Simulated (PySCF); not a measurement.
**C2H5F3SSi2 (SMILES FC(F)=C(F)[SiH2]S[SiH3]): density, localisation and related maps**

```
atom    x (Å)    y (Å)    z (Å)
   F  -2.8260   1.5113   0.7871
   C  -2.3599   0.2694   0.8520
   F  -3.1068  -0.4567   1.6727
   C  -1.3028  -0.1245   0.1617
   F  -0.9075  -1.4131   0.2880
  Si  -0.2597   0.9640  -0.9946
   S   1.6963   1.1779  -0.1843
  Si   2.4178  -0.8510   0.1296
   H  -0.8280   2.2947  -1.0233
   H  -0.2269   0.2465  -2.2643
   H   1.7333  -1.3931   1.2927
   H   3.8353  -0.6248   0.3513
   H   2.1306  -1.6001  -1.0863
```

Geometry: GFN2-xTB.

These are results of PySCF 2.14.0, wB97X-D/def2-SVPD, SCF density, gas phase, not measurements.

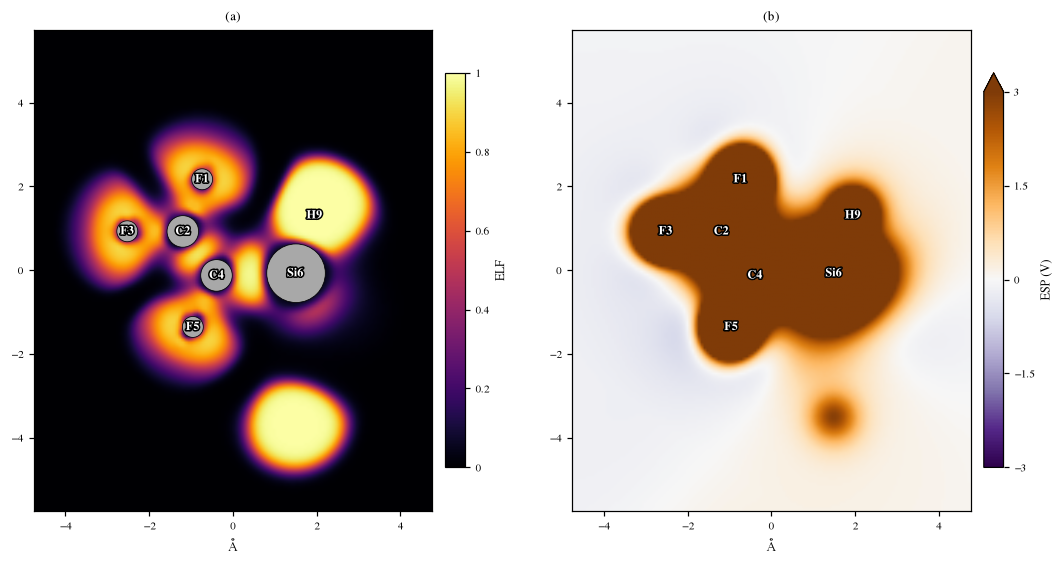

Figure 1. (a) ELF; (b) electrostatic potential on the plane of atoms F3, C2 and C4. Grey discs cover the atomic cores in the ELF map.

> What do the fields say about this system?

Atoms in the plane: F, C, Si and H. C–C (1.32 Å): the ELF peaks at about 0.90 between the atoms; a multiple bond. C–F (1.33 Å): the ELF peaks at about 0.85 between the atoms, as expected for a shared but strongly polarised pair. C–Si (1.90 Å): the ELF peaks at about 1 between the atoms (localised, covalent bonding). Si–H (1.45 Å): the ELF climbs to about 1 towards the hydrogen, as it does in any bond to H. The ELF also peaks beside F5, F3 and F1, away from the bonds: lone-pair regions. In this plane, outside the dense part of the molecule, the potential is most negative (−0.6 V) near F5.

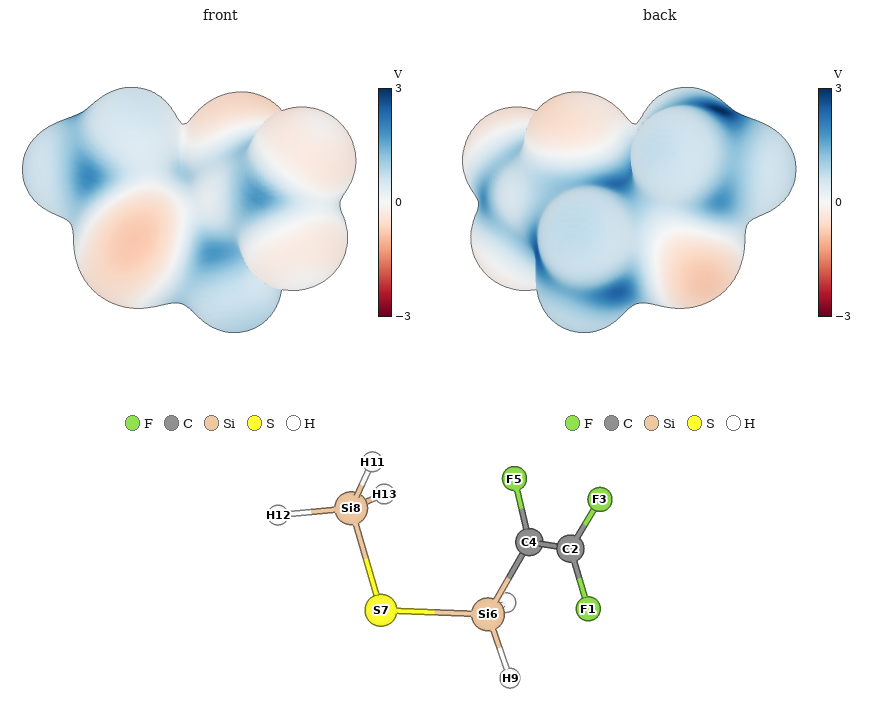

Figure 2. The electrostatic potential painted on the density surface at 0.004 e/bohr³, seen from the front and from behind; red is negative and blue positive. The bare structure is drawn below in the same view.

> Describe the electrostatic potential map.

The most negative region (about −0.8 V, or −18 kcal/mol for a unit charge) lies over S7, the most positive (about +2.6 V, or +60 kcal/mol for a unit charge) over Si6 and Si8.

> How polar is the molecule by this calculation?

Its dipole moment is 1.17 D.

The TDDFT wB97X-D/def2-SVPD run behind this (13 atoms in its input) took 4.8 min of wall time on one thread of Intel Xeon at 2.5 GHz, with a peak memory of 1 GiB. The host was shared, so the time is rough.
